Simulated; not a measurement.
# ScMo: a trial structure relaxed

Where does ScMo go from the start given, caesium chloride type (Pm-3m, No. 221)?

Program: an electronic-structure code. Level of theory: DFT PBE, scalar-relativistic, plane waves, PAW. These are calculated values, not measurements.

1 further run of the same task is left out (it didn't finish).

## Step 1: The structure to begin with

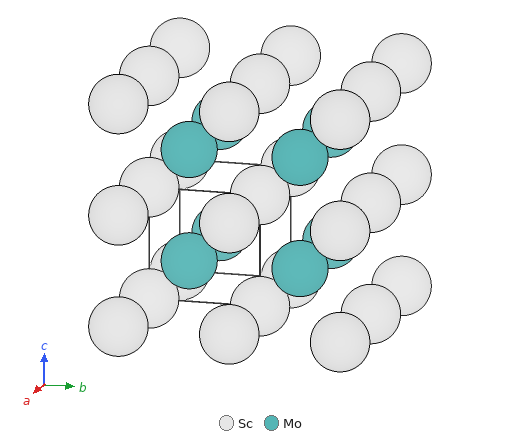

The starting structure, seen slightly off an axis (scandium white, molybdenum teal). 2×2×2 cells are drawn. Atoms on the faces are drawn again on the opposite ones.

As a file:

```xyz
2
Lattice="3.2694 0.0000 0.0000 0.0000 3.2694 0.0000 0.0000 0.0000 3.2694" Properties=species:S:1:pos:R:3 pbc="T T T"
Sc    0.0000    0.0000    0.0000
Mo    1.6347    1.6347    1.6347
```

## Step 2: Quick check of gap, pressure and forces

Input file input.yaml:

```yaml
crystal:
  lattice:
    - [3.2694338524, 0.0, 0.0]
    - [0.0, 3.2694338524, 0.0]
    - [0.0, 0.0, 3.2694338524]
  atoms:
    - { symbol: Sc, position: [0.0, 0.0, 0.0] }
    - { symbol: Mo, position: [0.5, 0.5, 0.5] }
basis:
  ecutwfc: 420
kpoints:
  mp_grid: { grid: [6, 6, 6] }
hamiltonian:
  xc: pbe
scf:
  occupations: { method: gaussian, width: 0.1 }
  lower_state_search: "off"
output:
  forces: true
  stress: true
  eigenvalues: true
```

Launch:

```sh
> dft run input.yaml --threads 1 --pin off --max-ram 2560MiB --backend cpu --events-out ev --progress --plain --runs-dir out
```

Output (excerpt; [...] marks lines left out):

```text
[...]
SCF converged after 6 iterations
Free energy (F): -7090.977764 eV
[...]
E sigma→0 (E₀):  -7090.964034 eV
Entropy (-TS):   -0.027460 eV (-13.730 meV/atom)
Fermi energy:    15.618613 eV
[...]
--- Forces (eV/Å), atoms counted from 1 ---
  atom   1  Sc    -0.00000000    -0.00000000     0.00000000
  atom   2  Mo     0.00000000    -0.00000000     0.00000000
[...]
--- Stress (GPa, compression-positive) ---
        5.949307      -0.000000       0.000000
       -0.000000       5.949307       0.000000
        0.000000       0.000000       5.949307
  P = ⅓ Tr σ = 5.9493 GPa (59.493 kbar)
--- Band table (eV; the first three rows and the last of 20) ---
  k-point 0: bands = ["-44.4524", "-32.4245", "-18.4996", "-18.4996", "-18.4996", "-11.0044", "-11.0044", "-11.0044", "9.9627", "12.6132", "12.6132", "16.3104", "16.3104", "16.3104", "19.3506", "19.3506", "21.2023"]
[...]
```

Run time: 1.4 s. Hardware: 1 thread of Arm Neoverse N1, shared host; peak memory 0.28 GiB.

Read-out: pressure 5.9 GPa, largest force 0.00 eV/Å, gap on this mesh none (metal). Stress or forces are large, so a loose relaxation on a coarse mesh comes first.

## Step 3: Rough relaxation on the coarse mesh

Changes to input.yaml since step 2:

```diff
@@ -21 +21,6 @@
   eigenvalues: true
+relax:
+  adjacent_minimum: "off"
+  f_tol: 0.04
+  max_steps: 70
+  cell: { stress_tol: 0.4 }
```

Launch:

```sh
> dft run input.yaml --threads 1 --pin off --max-ram 2560MiB --backend cpu --events-out ev --progress --plain --runs-dir out
```

Output:

```text
Warning: RAYON_NUM_THREADS=1 ignored (pool sized by the plan → 1); use --threads N
Engine: dft, aarch64-unknown-linux-gnu
Pseudopotentials: kind: paw
Pseudopotential: Sc, paw, valence charge 11, recommended cutoff 420 eV (normal), Sc.paw
Pseudopotential: Mo, paw, valence charge 14, recommended cutoff 420 eV (normal), Mo.paw
Functional definition: PBE
  parameter kappa = 0.804
  parameter beta = 0.06672455060314922
  exchange = pbe_x(kappa = kappa, mu = beta*pi^2/3)
  correlation = pbe_c(beta = beta)
Crystal: 2 atoms, lattice volume = 34.948 Å³
Basis set: ecut = 420 eV, 691 PW (Γ), exchange–correlation on 48×48×48 points (8 copies of the dense FFT grid, shifted against one another)
Bands: 17, of which v1, the nominal top of the filled ones, is band 13 counted from 1 (12 counted from 0)
Symmetry: 48 space group operations
Space group: Pm-3m (ITA 221), of the structure as read, at distance tolerance 3.3e-5 Å
k-points: 20 of 216
Non-local potential: Sc, projectors of the file, l = 0: 3, l = 1: 2, l = 2: 3, l = 3: 1
Non-local potential: Mo, projectors of the file, l = 0: 3, l = 1: 2, l = 2: 2, l = 3: 1
PAW form: soft (Blöchl's): semilocal exchange-correlation on the pseudo side does not see the compensation charge
PAW one-centre angular grid: Sc, 590 points (default); XC on 64 Gauss nodes
PAW one-centre angular grid: Mo, 590 points (default); XC on 64 Gauss nodes
Initial density: superposition of atomic densities (neutral atoms: chi_scale 0, normalization atom), corrected by the library's trained network
Initial wavefunctions: pseudopotential atomic-orbital guess
Functional: x = pbe(κ = 0.804, μ = 0.2195149727645171), c = pbe(β = 0.06672455060314922)
SCF iter   1: F=—  HF=-7090.978055 eV  |F-HF|=—  |Δ(HF+E_count)|=         —  Δρ=6.28e-3  dr2=7.47e-3  ethr=1.77e-3  ⟨swp⟩=4.8  Hψ=1433  notcnv=0
preconditioner: auto → none  [metal: Δε(μ)=0.036 eV  Ē_g=4.000 eV  σ=0.100 eV  W_gap=0.20  n_scr=6 (ndim 8)  ℏωp=18.8 eV  f_vac=0.000  D(μ)=5.52/eV (n_scr^D=80)  sad-step TF]
SCF iter   2: F=—  HF=-7090.978267 eV  |F-HF|=—  |Δ(HF+E_count)|=   2.11e-4  Δρ=3.78e-3  dr2=4.46e-3  ethr=2.99e-5  ⟨swp⟩=1.6  Hψ=522  notcnv=0
SCF iter   3: F=—  HF=-7090.977814 eV  |F-HF|=—  |Δ(HF+E_count)|=   4.53e-4  Δρ=6.18e-4  dr2=1.48e-4  ethr=1.78e-5  ⟨swp⟩=1.9  Hψ=383  notcnv=0
SCF iter   4: F=—  HF=-7090.977779 eV  |F-HF|=—  |Δ(HF+E_count)|=   3.45e-5  Δρ=1.03e-4  dr2=1.84e-6  ethr=5.93e-7  ⟨swp⟩=2.1  Hψ=531  notcnv=0
SCF iter   5: F=—  HF=-7090.977764 eV  |F-HF|=—  |Δ(HF+E_count)|=   1.51e-5  Δρ=2.06e-5  dr2=1.42e-7  ethr=7.35e-9  ⟨swp⟩=2.6  Hψ=540  notcnv=0
SCF iter   6: F=-7090.977764 eV  HF=-7090.977764 eV  |F-HF|=2.20e-10  |Δ(HF+E_count)|=   2.13e-8  Δρ=2.97e-6  dr2=1.39e-9  ethr=4.00e-10  ⟨swp⟩=4.1  Hψ=1011  notcnv=0
SCF 1 converged in 6 iterations: F = -7090.977764 eV  dr2 = 1.39e-9
relax step   1: F+E_penalty+E_count = -7090.97776401 eV  Δ(F+E_penalty+E_count) = +0.000e0 eV  max|allowed force component| = 1.578e-29 eV/Å  Δτ_max = 0.0000 Å  P = +5.949 GPa  Ω = 34.948 Å³  (6 SCF iters, dr2 threshold 1.00e-7 eV, accepted)
Crystal: 2 atoms, lattice volume = 39.048 Å³
Basis set: ecut = 420 eV, 751 PW (Γ), exchange–correlation on 48×48×48 points (8 copies of the dense FFT grid, shifted against one another)
Initial density: handed on by an earlier stage of this run
Initial wavefunctions: those handed on with the density
iter 1 solved again at ethr=1.13e-3 eV; its pass at ethr=3.10e-3 eV (dr2=2.83e-1 eV) is discarded
SCF iter   1: F=—  HF=-7090.999054 eV  |F-HF|=—  |Δ(HF+E_count)|=         —  Δρ=1.81e-2  dr2=2.85e-1  ethr=1.13e-3  ⟨swp⟩=1.1  Hψ=2067  notcnv=0
preconditioner: auto → none  [metal: Δε(μ)=0.015 eV  Ē_g=3.655 eV  σ=0.100 eV  W_gap=0.08  n_scr=6 (ndim 8)  ℏωp=17.8 eV  f_vac=0.000  D(μ)=6.55/eV (n_scr^D=92)]
SCF iter   2: F=—  HF=-7090.961177 eV  |F-HF|=—  |Δ(HF+E_count)|=   3.79e-2  Δρ=5.33e-3  dr2=2.33e-2  ethr=1.13e-3  ⟨swp⟩=2.0  Hψ=465  notcnv=0
SCF iter   3: F=—  HF=-7090.958090 eV  |F-HF|=—  |Δ(HF+E_count)|=   3.09e-3  Δρ=7.23e-4  dr2=1.20e-4  ethr=9.30e-5  ⟨swp⟩=1.9  Hψ=381  notcnv=0
SCF iter   4: F=—  HF=-7090.958066 eV  |F-HF|=—  |Δ(HF+E_count)|=   2.33e-5  Δρ=2.00e-4  dr2=7.60e-6  ethr=4.80e-7  ⟨swp⟩=2.9  Hψ=577  notcnv=0
iter 5 did not close the SCF: its close was put off for the readings that it lacked (scf_convergence_deferred on its scf_iter line)
SCF iter   5: F=-7090.958071 eV  HF=-7090.958071 eV  |F-HF|=9.12e-8  |Δ(HF+E_count)|=   4.59e-6  Δρ=2.72e-5  dr2=1.30e-7  ethr=3.04e-8  ⟨swp⟩=2.1  Hψ=424  notcnv=0
SCF iter   6: F=-7090.958071 eV  HF=-7090.958071 eV  |F-HF|=7.45e-10  |Δ(HF+E_count)|=   1.07e-7  Δρ=1.87e-6  dr2=1.42e-9  ethr=5.20e-10  ⟨swp⟩=2.4  Hψ=1171  notcnv=0
the search or the solves at the SCF's close seem to have found levels that the self-consistency loop had missed (the run counts 1). By its estimate they hold under 1e-12 electrons; where the run keeps them, the occupations were computed again with them
SCF 2 converged in 6 iterations: F = -7090.958071 eV  dr2 = 1.42e-9
relax step   2: F+E_penalty+E_count = -7090.95807112 eV  Δ(F+E_penalty+E_count) = +1.969e-2 eV  max|allowed force component| = 3.188e-30 eV/Å  Δτ_max = 0.0000 Å  P = -6.414 GPa  Ω = 39.048 Å³  energy of the carried Pulay correction = -8.905e-4 eV  (6 SCF iters, dr2 threshold 2.00e-7 eV, rejected (line search))
Crystal: 2 atoms, lattice volume = 36.808 Å³
Basis set: ecut = 420 eV, 739 PW (Γ), exchange–correlation on 48×48×48 points (8 copies of the dense FFT grid, shifted against one another)
iter 1 solved again at ethr=2.92e-4 eV; its pass at ethr=3.10e-3 eV (dr2=7.29e-2 eV) is discarded
SCF iter   1: F=—  HF=-7091.018596 eV  |F-HF|=—  |Δ(HF+E_count)|=         —  Δρ=9.62e-3  dr2=7.34e-2  ethr=2.92e-4  ⟨swp⟩=1.0  Hψ=2043  notcnv=0
preconditioner: auto → none  [metal: Δε(μ)=0.035 eV  Ē_g=3.766 eV  σ=0.100 eV  W_gap=0.20  n_scr=6 (ndim 8)  ℏωp=18.4 eV  f_vac=0.000  D(μ)=6.27/eV (n_scr^D=92)]
SCF iter   2: F=—  HF=-7091.009105 eV  |F-HF|=—  |Δ(HF+E_count)|=   9.49e-3  Δρ=2.96e-3  dr2=6.51e-3  ethr=2.92e-4  ⟨swp⟩=1.9  Hψ=404  notcnv=0
SCF iter   3: F=—  HF=-7091.008192 eV  |F-HF|=—  |Δ(HF+E_count)|=   9.13e-4  Δρ=4.12e-4  dr2=6.57e-5  ethr=2.61e-5  ⟨swp⟩=1.9  Hψ=378  notcnv=0
SCF iter   4: F=—  HF=-7091.008155 eV  |F-HF|=—  |Δ(HF+E_count)|=   3.72e-5  Δρ=8.41e-5  dr2=1.29e-6  ethr=2.63e-7  ⟨swp⟩=1.9  Hψ=388  notcnv=0
SCF iter   5: F=—  HF=-7091.008154 eV  |F-HF|=—  |Δ(HF+E_count)|=   6.50e-7  Δρ=1.09e-5  dr2=4.65e-8  ethr=5.16e-9  ⟨swp⟩=2.5  Hψ=502  notcnv=0
SCF iter   6: F=-7091.008154 eV  HF=-7091.008154 eV  |F-HF|=3.64e-12  |Δ(HF+E_count)|=  9.13e-10  Δρ=1.10e-6  dr2=1.67e-10  ethr=5.12e-12  ⟨swp⟩=2.8  Hψ=1301  notcnv=0
SCF 3 converged in 6 iterations: F = -7091.008154 eV  dr2 = 1.67e-10
relax step   3: F+E_penalty+E_count = -7091.00815438 eV  Δ(F+E_penalty+E_count) = -3.039e-2 eV  max|allowed force component| = 1.183e-29 eV/Å  Δτ_max = 0.0000 Å  P = -0.409 GPa  Ω = 36.808 Å³  energy of the carried Pulay correction = -4.165e-4 eV  (6 SCF iters, accepted)
Crystal: 2 atoms, lattice volume = 36.682 Å³
iter 1 solved again at ethr=9.43e-7 eV; its pass at ethr=3.10e-3 eV (dr2=2.36e-4 eV) is discarded
SCF iter   1: F=—  HF=-7091.008424 eV  |F-HF|=—  |Δ(HF+E_count)|=         —  Δρ=5.48e-4  dr2=2.36e-4  ethr=9.43e-7  ⟨swp⟩=2.0  Hψ=1754  notcnv=0
preconditioner: auto → none  [metal: Δε(μ)=0.022 eV  Ē_g=3.808 eV  σ=0.100 eV  W_gap=0.12  n_scr=6 (ndim 8)  ℏωp=18.4 eV  f_vac=0.000  D(μ)=6.10/eV (n_scr^D=92)]
SCF iter   2: F=—  HF=-7091.008396 eV  |F-HF|=—  |Δ(HF+E_count)|=   2.82e-5  Δρ=1.64e-4  dr2=1.98e-5  ethr=9.43e-7  ⟨swp⟩=1.8  Hψ=367  notcnv=0
SCF iter   3: F=—  HF=-7091.008351 eV  |F-HF|=—  |Δ(HF+E_count)|=   4.51e-5  Δρ=2.29e-5  dr2=1.59e-7  ethr=7.90e-8  ⟨swp⟩=1.9  Hψ=381  notcnv=0
iter 4 did not close the SCF: its close was put off for the readings that it lacked (scf_convergence_deferred on its scf_iter line)
SCF iter   4: F=-7091.008351 eV  HF=-7091.008351 eV  |F-HF|=1.95e-9  |Δ(HF+E_count)|=   2.20e-8  Δρ=4.82e-6  dr2=4.01e-9  ethr=6.35e-10  ⟨swp⟩=1.9  Hψ=393  notcnv=0
iter 5 did not close the SCF: its close was put off for the readings that it lacked (scf_convergence_deferred on its scf_iter line)
SCF iter   5: F=-7091.008351 eV  HF=-7091.008351 eV  |F-HF|=2.82e-11  |Δ(HF+E_count)|=   2.46e-9  Δρ=6.20e-7  dr2=1.00e-10  ethr=1.60e-11  ⟨swp⟩=2.7  Hψ=533  notcnv=0
SCF iter   6: F=-7091.008351 eV  HF=-7091.008351 eV  |F-HF|=1.82e-12  |Δ(HF+E_count)|=  1.46e-11  Δρ=4.84e-8  dr2=2.42e-13  ethr=1.00e-12  ⟨swp⟩=1.0  Hψ=830  notcnv=0
SCF 4 converged in 6 iterations: F = -7091.008351 eV  dr2 = 2.42e-13
relax step   4: F+E_penalty+E_count = -7091.00835089 eV  Δ(F+E_penalty+E_count) = -1.965e-4 eV  max|allowed force component| = 3.944e-30 eV/Å  Δτ_max = 0.0000 Å  P = -0.022 GPa  Ω = 36.682 Å³  energy of the carried Pulay correction = -3.890e-4 eV  (6 SCF iters, dr2 threshold 2.00e-7 eV, accepted)
Initial wavefunctions: pseudopotential atomic-orbital guess (no wavefunctions were taken with the density)
iter 1 solved again at ethr=1.85e-8 eV; its pass at ethr=3.10e-3 eV (dr2=4.62e-6 eV) is discarded
SCF iter   1: F=—  HF=-7091.008745 eV  |F-HF|=—  |Δ(HF+E_count)|=         —  Δρ=1.47e-4  dr2=4.93e-7  ethr=1.85e-8  ⟨swp⟩=3.0  Hψ=2407  notcnv=0
preconditioner: auto → none  [metal: Δε(μ)=0.021 eV  Ē_g=3.810 eV  σ=0.100 eV  W_gap=0.12  n_scr=6 (ndim 8)  ℏωp=18.4 eV  f_vac=0.000  D(μ)=6.09/eV (n_scr^D=92)]
SCF iter   2: F=—  HF=-7091.008718 eV  |F-HF|=—  |Δ(HF+E_count)|=   2.76e-5  Δρ=7.25e-5  dr2=1.12e-7  ethr=1.97e-9  ⟨swp⟩=2.0  Hψ=511  notcnv=0
SCF iter   3: F=—  HF=-7091.008721 eV  |F-HF|=—  |Δ(HF+E_count)|=   3.58e-6  Δρ=4.52e-6  dr2=2.45e-9  ethr=4.47e-10  ⟨swp⟩=2.1  Hψ=586  notcnv=0
iter 4 did not close the SCF: its close was put off for the readings that it lacked (scf_convergence_deferred on its scf_iter line)
SCF iter   4: F=-7091.008721 eV  HF=-7091.008721 eV  |F-HF|=3.29e-10  |Δ(HF+E_count)|=   1.01e-8  Δρ=9.40e-7  dr2=5.70e-11  ethr=9.81e-12  ⟨swp⟩=3.0  Hψ=590  notcnv=0
iter 5 did not close the SCF: its close was put off for the readings that it lacked (scf_convergence_deferred on its scf_iter line)
SCF iter   5: F=-7091.008721 eV  HF=-7091.008721 eV  |F-HF|=9.09e-13  |Δ(HF+E_count)|=  3.30e-10  Δρ=1.15e-7  dr2=2.83e-12  ethr=1.00e-12  ⟨swp⟩=1.0  Hψ=340  notcnv=0
SCF iter   6: F=-7091.008721 eV  HF=-7091.008721 eV  |F-HF|=3.64e-12  |Δ(HF+E_count)|=  4.55e-12  Δρ=1.07e-8  dr2=1.93e-14  ethr=1.00e-12  ⟨swp⟩=1.0  Hψ=760  notcnv=0
SCF 5 converged in 6 iterations: F = -7091.008721 eV  dr2 = 1.93e-14
relax step   5: F+E_penalty+E_count = -7091.00872120 eV  Δ(F+E_penalty+E_count) = -3.703e-4 eV  max|allowed force component| = 5.588e-30 eV/Å  Δτ_max = 0.0000 Å  P = -0.027 GPa  Ω = 36.682 Å³  stress off target by 2.75e-2 GPa  SCF on the basis re-selected at this cell (its energy is not comparable with the rows above)  (6 SCF iters)
basis re-selected at this cell: Δ(F+E_penalty+E_count) = -3.703e-4 eV, ΔP = -0.005 GPa vs the last step (what re-selecting the basis moved, of the pressure what is left beyond the Pulay correction that the steps carried, after the strain that the cell walked since its last selection, with what the two solves' SCF thresholds leave and, on support functions, any second-order correction that the steps lacked; it is no measure of the basis error at this ecutwfc). This SCF's stress stands 2.75e-2 GPa from its target on what of the cell is left free (relax.cell.stress_tol is 4.00e-1 GPa) and its largest allowed force component is 5.59e-30 eV/Å (relax.f_tol is 4.00e-2 eV/Å): within both
SCF converged after 6 iterations
Free energy (F): -7091.008721 eV
Harris-Foulkes:  -7091.008721 eV  (|F-HF|=3.64e-12)
Internal energy: -7090.978271 eV  (E = F + TS)
E sigma→0 (E₀):  -7090.993496 eV
Entropy (-TS):   -0.030450 eV (-15.225 meV/atom)
Fermi energy:    14.755617 eV
--- Per-component energies (eV) ---
  E_band       = -227.868817
  E_kinetic    = 704.162358
  E_local      = -1646.848305  (includes V_loc(G=0)·N_el)
  E_nonlocal   = 228.307854
  E_hartree    = 552.846926
  E_xc         = -287.665991
  E_vxc        = -357.970416  (∫ρ·V_xc dr)
  E_paw        = -4157.615766  (= ΣΔE_a)
  E_vpaw       = -261.214203  (= ΣTr[D̂ρ^β])
  E_aug_tail   = 0.000041  (compensation charges beyond the density's cutoff)
  E_ewald      = -2484.165386
  E_smearing   = -0.030450  (= −TS)
  E_closure    = 0.000000  (closes the sum)
  Σ components = -7091.008721   (vs F -7091.008721, Δ=0.00e0)
--- Forces (eV/Å), atoms counted from 1 ---
  atom   1  Sc    -0.00000000     0.00000000    -0.00000000
  atom   2  Mo     0.00000000     0.00000000     0.00000000
  max |Σ_I F_I| component: 9.86e-30 eV/Å
--- Stress (GPa, compression-positive) ---
       -0.027497      -0.000000       0.000000
       -0.000000      -0.027497       0.000000
        0.000000       0.000000      -0.027497
  P = ⅓ Tr σ = -0.0275 GPa (-0.275 kbar)
--- Band table (eV; the first three rows and the last of 20) ---
  k-point 0: bands = ["-45.3831", "-33.4522", "-19.4241", "-19.4241", "-19.4241", "-12.0333", "-12.0333", "-12.0333", "9.1791", "11.9697", "11.9697", "15.4238", "15.4238", "15.4238", "18.3273", "18.3273", "20.0517"]
  k-point 1: bands = ["-45.3803", "-33.4490", "-19.4582", "-19.4188", "-19.4188", "-12.0911", "-12.0346", "-12.0346", "9.6733", "12.2192", "12.3079", "15.3113", "15.3113", "15.5934", "17.7769", "18.4942", "19.0346"]
  k-point 2: bands = ["-45.3749", "-33.4425", "-19.5258", "-19.4082", "-19.4082", "-12.2050", "-12.0373", "-12.0373", "10.9348", "12.8841", "12.9249", "15.1193", "15.1193", "16.0145", "16.5627", "17.8130", "17.8130"]
  k-point 19: bands = ["-45.3519", "-33.4020", "-19.5368", "-19.5368", "-19.5368", "-12.2187", "-12.2187", "-12.2187", "13.2628", "13.2628", "13.2628", "15.0743", "15.0743", "15.0743", "17.4746", "17.4746", "19.7780"]
--- Relaxed structure (4 steps of the walk, 3 accepted, 1 SCFs on fresh bases) ---
  F+E_penalty+E_count = -7091.00872120 eV   max|allowed force component| = 5.588e-30 eV/Å   (the final SCF, on the basis selected at the relaxed cell)
  cell:  # Å, volume = 36.6821 Å³
    - [3.322652269560361, 2.5679065925163143e-34, -4.49383653690355e-34]
    - [7.703719777548943e-34, 3.322652269560361, 4.012354050806741e-36]
    - [-4.49383653690355e-34, 4.012354050806741e-36, 3.322652269560361]
  atoms:
    - { symbol: Sc, position: [-2.6787865414683397e-47, 1.4510093766286841e-47, -6.696966353670849e-48] }
    - { symbol: Mo, position: [0.5, 0.5, 0.5] }
```

It took 7.8 s on 1 thread of Arm Neoverse N1, shared host; peak memory 0.3 GiB.

Step by step:

| step | energy from step 1 (eV/cell) | largest force component (eV/Å) | pressure (GPa) | volume (Å³) |
| --- | --- | --- | --- | --- |
| 1 | 0.0000 | 0.0000 | 5.95 | 34.95 |
| 2 | 0.0197 | 0.0000 | -6.41 | 39.05 |
| 3 | -0.0304 | 0.0000 | -0.41 | 36.81 |
| 4 | -0.0306 | 0.0000 | -0.02 | 36.68 |
| 5 | -0.0310 | 0.0000 | -0.03 | 36.68 |

Step 1 is the start. Step 5 repeats the geometry before it on a plane-wave basis chosen anew for that cell, so its energy need not be comparable with the rows above. Step 2 was tried and not accepted.

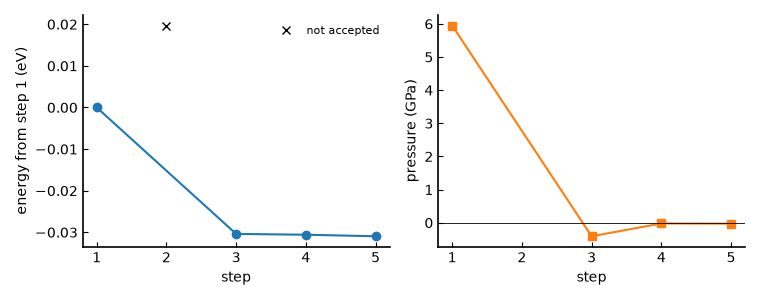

Energy and pressure along the relaxation.

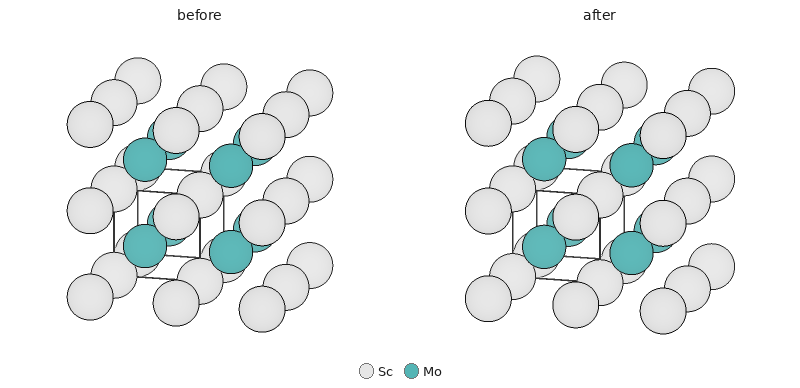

The structure before (left) and after (right) the relaxation, drawn at the same scale. The change is too small to see at this scale.

|  | before | after | change |
| --- | --- | --- | --- |
| a (Å) | 3.269 | 3.323 | +1.6 % |
| b (Å) | 3.269 | 3.323 | +1.6 % |
| c (Å) | 3.269 | 3.323 | +1.6 % |
| volume (Å³/atom) | 17.47 | 18.34 | +5.0 % |
| shortest distance (Å) | 2.831 | 2.878 | +1.6 % |
| space group (0.01 Å) | Pm-3m | Pm-3m | same |

The run keeps the 48 symmetry operations of the start, so it could not have lowered the symmetry.

[end of part 1 of 2]
